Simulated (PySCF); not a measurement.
## Electronic structure of C5H5PS (SMILES C=Cc1cpcs1) in real space

The calculation's input:

```
{"job": {"kind": "uv", "xc": "PBE0", "basis": "def2-SVPD", "nstates": 8, "ntriplets": 3}, "charge": 0, "multiplicity": 1}
C     -1.975875    -1.173179     0.427021
C     -1.397941     0.015034     0.284663
C     -0.001121     0.229494    -0.006796
C      0.584874     1.455350    -0.148690
P      2.305763     1.533712    -0.504057
C      2.459398    -0.165264    -0.506224
S      1.072120    -1.119364    -0.204316
H     -1.417387    -2.089619     0.329918
H     -3.025013    -1.266108     0.644914
H     -1.981545     0.920913     0.387250
H      0.002054     2.357820    -0.044221
H      3.375873    -0.699474    -0.685487
```

Run with:

```sh
OMP_NUM_THREADS=1 python probes_run.py task.json out
```

Geometry: GFN2-xTB.

Theory: PySCF 2.14.0, PBE0/def2-SVPD, SCF density, gas phase.

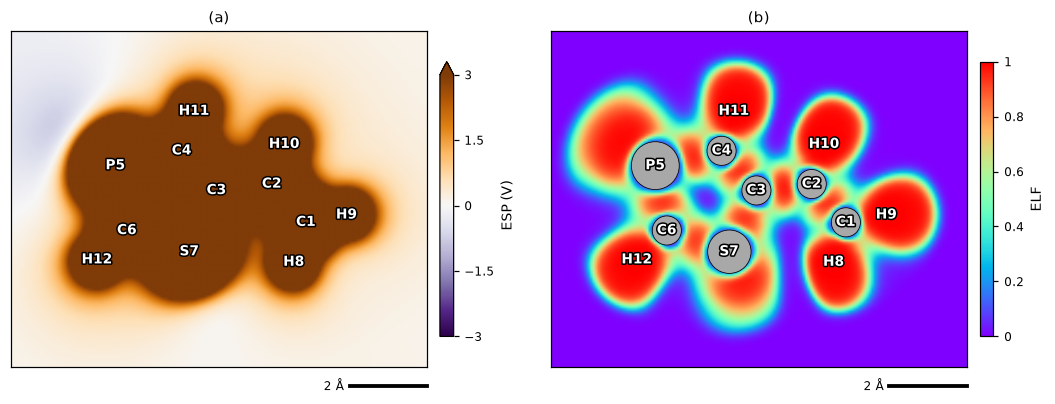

Figure 1. (a) molecular electrostatic potential; (b) ELF on the molecular plane. Grey discs cover the atomic cores in the ELF map.

### Interpret the plot.

The section cuts through C, P, S and H sites.
C–C (1.33 Å): the ELF peaks at about 0.95 between the atoms; a multiple bond.
C–P (1.71 Å): the ELF peaks at about 0.95 between the atoms (a covalent bond).
C–S (1.71 Å): the ELF peaks at about 0.90 between the atoms: a covalent bond.
C–H (1.08 Å): the ELF climbs to about 1 towards the hydrogen, as it does in any bond to H (an ordinary covalent bond to hydrogen).
C–C (1.44 Å): the ELF peaks at about 0.95 between the atoms (a covalent bond).
The ELF also peaks beside S7 and P5, away from the bonds: lone-pair regions.
In this plane, outside the dense part of the molecule, the potential is most negative (−0.7 V) near P5.

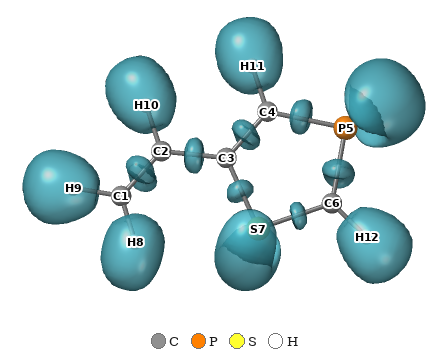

Figure 2. Isosurface of the electron localisation function at 0.85 (cyan), seen at a tilt. Core shells and regions of very low density are left out.

### What do the ELF domains correspond to?

At this value the surface marks out three regions between bonded C–C atoms (shared pairs), two regions between bonded C–P atoms (shared pairs), two regions between bonded C–S atoms (shared pairs), five regions around hydrogen nuclei, one lobe on P, pointing away from the bonds (lone pairs) and one lobe on S, pointing away from the bonds (lone pairs, which may merge into one lobe).

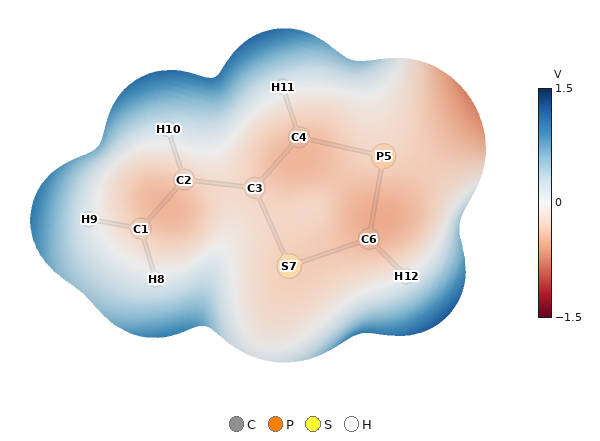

Figure 3. The electrostatic potential painted on the density surface at 0.002 e/bohr³, seen across its widest extent; the colour scale runs from red (negative) to blue (positive).

### Describe the electrostatic potential map.

The most negative region (about −0.7 V) lies over P5, the most positive (about +1.2 V) over H12.

### How polar is the molecule by this calculation?

Its dipole moment is 1.35 D.

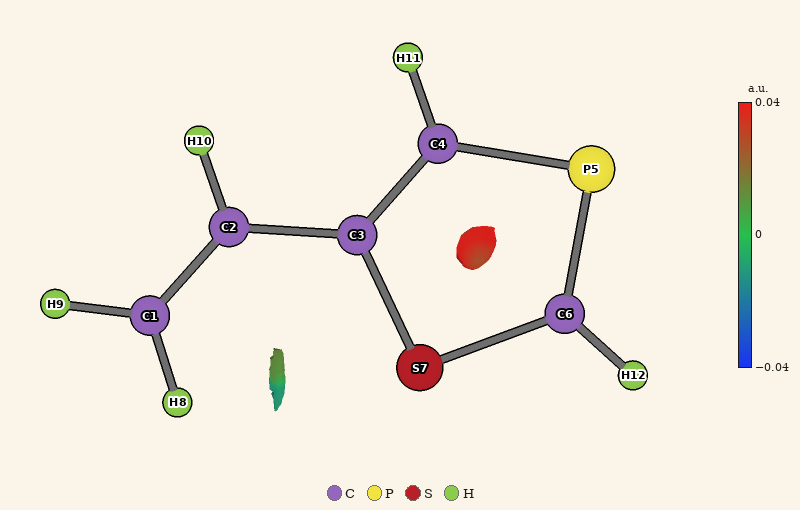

Figure 4. Non-covalent interaction (NCI) plot: the surface where the reduced density gradient is 0.4, for densities under 0.05 a.u., coloured by sign(λ₂)ρ; seen at a tilt.

### What holds or crowds the atoms apart from the covalent bonds?

Between H8 and C1 on one side and S7 on the other: a weak contact, attractive (blue-green) on one side and crowded (olive to red) on the other; inside the ring or cage of C3, C4, P5, C6 and S7: steric crowding (red).

Timing: the TDDFT PBE0/def2-SVPD run behind this (12 atoms in its input) needed 87 s of wall time on one thread of Intel Xeon at 2.5 GHz, with a peak memory of 0.75 GiB. The host was shared with other jobs.
